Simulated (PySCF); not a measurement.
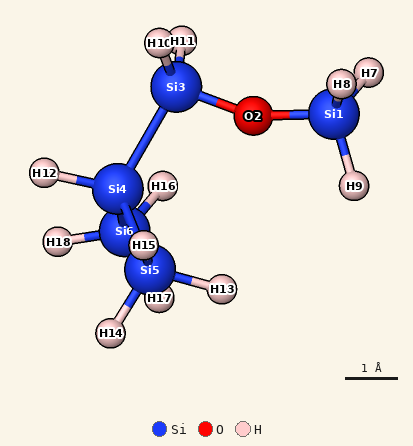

**Figure 1.** The input geometry (ball-and-stick view, seen at a tilt; atoms are numbered from 1 in the order of the input).

# Run report: Si5H12O, excited-state calculation

- system: Si5H12O, SMILES [SiH3]O[SiH2][SiH]([SiH3])[SiH3]
- method: TDDFT PBE0/def2-SVPD, vertical, gas phase, core orbitals frozen in the response (PySCF 2.14.0)

The geometry comes from this level: GFN2-xTB.

Output
```
coarse grid: 16648 points
cycle   1  E = -1528.4540535887  dE =  5.376e-02  |g| = 7.187e-01  |ddm| = 5.113e+00
cycle   2  E = -1528.2277553421  dE =  2.263e-01  |g| = 1.279e+00  |ddm| = 2.454e+00
cycle   3  E = -1528.5519649360  dE = -3.242e-01  |g| = 6.241e-02  |ddm| = 1.602e+00
cycle   4  E = -1528.5528250552  dE = -8.601e-04  |g| = 2.669e-02  |ddm| = 2.423e-01
cycle   5  E = -1528.5531117846  dE = -2.867e-04  |g| = 5.156e-03  |ddm| = 8.270e-02
cycle   6  E = -1528.5531215926  dE = -9.808e-06  |g| = 6.249e-04  |ddm| = 1.535e-02
final grid: 135304 points
cycle   7  E = -1528.7459801406  dE = -9.427e-06  |g| = 5.832e-03  |ddm| = 7.381e-02
cycle   8  E = -1528.7459693312  dE =  1.081e-05  |g| = 9.576e-03  |ddm| = 1.735e-02
cycle   9  E = -1528.7459863740  dE = -1.704e-05  |g| = 2.480e-04  |ddm| = 1.109e-02
cycle  10  E = -1528.7459863963  dE = -2.232e-08  |g| = 7.213e-05  |ddm| = 8.481e-04
cycle  11  E = -1528.7459863984  dE = -2.113e-09  |g| = 2.226e-05  |ddm| = 2.684e-04
cycle  12  E = -1528.7459863986  dE = -1.805e-10  |g| = 3.004e-06  |ddm| = 6.396e-05
```

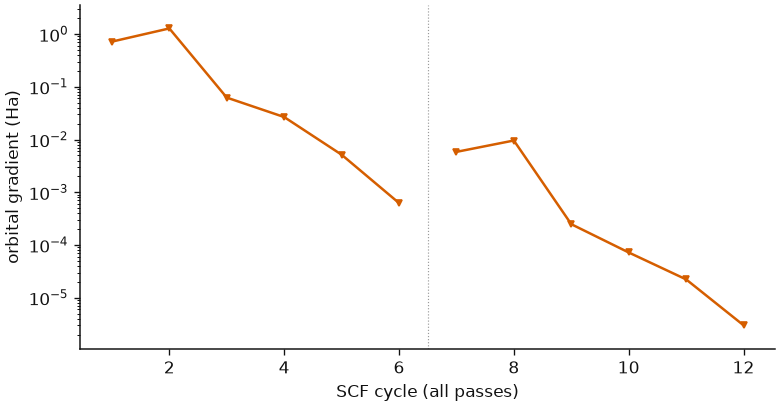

**Figure 2.** Convergence of the self-consistent field: orbital gradient against the SCF cycle. The dotted line marks the change from a coarse to the final integration grid. The first 6 cycles use a coarse grid, the final grid takes over at cycle 7, and the field converges after 12 cycles in all.

```
converged SCF energy = -1528.7459863986

Static polarisability (au): isotropic 147.266, principal 128.919 153.029 159.851

Singlet excitations
state   eV       nm        f      main configurations
  1   5.7177    216.8   0.05726   H->L 0.95
  2   6.1212    202.5   0.03535   H-1->L 0.93
  3   6.3446    195.4   0.01930   H->L+1 0.73, H->L+2 0.11, H-1->L+2 0.09
  4   6.4164    193.2   0.00164   H-2->L 0.88
  5   6.4791    191.4   0.01663   H->L+2 0.74
  6   6.7724    183.1   0.02408   H-1->L+1 0.54, H-3->L 0.23

Triplet excitations (Tamm-Dancoff, eV): 5.0955 5.5489
```

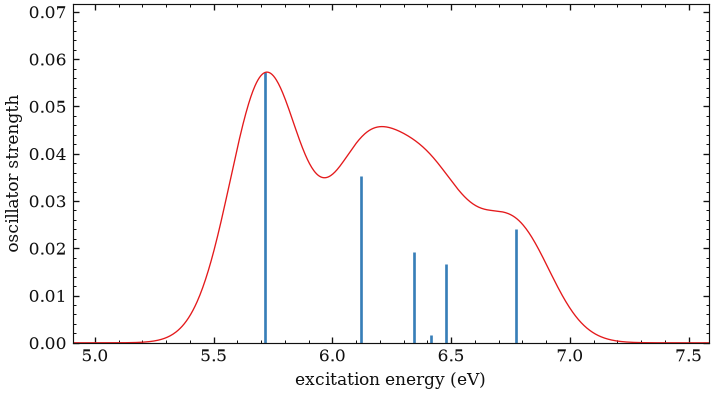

**Figure 3.** Computed excitations as sticks (degenerate states added up, dark ones marked on the axis), with a Gaussian envelope of 0.35 eV full width at half maximum, scaled to the tallest. Of the 6 states the lowest lies at 5.72 eV (f = 0.057); the strongest line is at 5.72 eV, or 217 nm (f = 0.057).

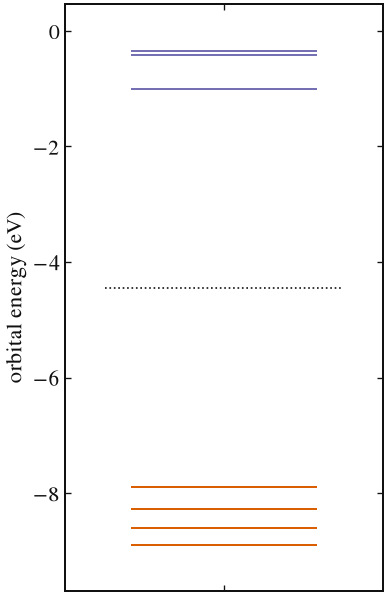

**Figure 4.** Orbital energies near the frontier; the dotted line parts filled from empty levels, and levels within 0.02 eV of each other stand side by side. Highest filled −7.89 eV, lowest empty −1.00 eV, 6.89 eV apart.

This output came from the following input.

Input
```
{"job": {"kind": "uv", "xc": "PBE0", "basis": "def2-SVPD", "nstates": 6, "ntriplets": 2}, "charge": 0, "multiplicity": 1}
Si     3.026383    -0.646724    -0.323067
O      1.701740    -0.172694     0.466618
Si     0.786819     0.361677     1.707944
Si    -1.319131     0.218115     0.758583
Si    -1.589502    -1.783969    -0.410619
Si    -1.873449     2.090338    -0.524532
H      3.962682     0.474794    -0.355253
H      3.596696    -1.790080     0.385828
H      2.527069    -0.998641    -1.649134
H      1.113748    -0.492865     2.857141
H      1.299762     1.698371     2.040556
H     -2.281312     0.200387     1.893132
H     -0.691290    -1.834787    -1.568177
H     -2.944166    -1.977835    -0.941514
H     -1.301756    -2.980576     0.387388
H     -0.832808     3.124499    -0.506292
H     -2.087063     1.759786    -1.938048
H     -3.103182     2.756521    -0.086490
```

The first line tells a small driver script what to run in PySCF; the rest is the geometry in Å.

Run as:
```bash
OMP_NUM_THREADS=1 python <driver script> task.json out
```

Key numbers

- outcome: converged
- total energy: −1528.745986 hartree
- HOMO: −7.89 eV
- LUMO: −1.00 eV
- dipole moment: 0.39 D
- mean polarisability: 147.27 a.u.
- lowest singlet excitation: 5.72 eV
- hardware: 1 CPU thread, shared host
- wall time: 46 s
- peak memory: 0.99 GiB

Hardware: one thread of Arm Neoverse V2. The machine was shared with other jobs.
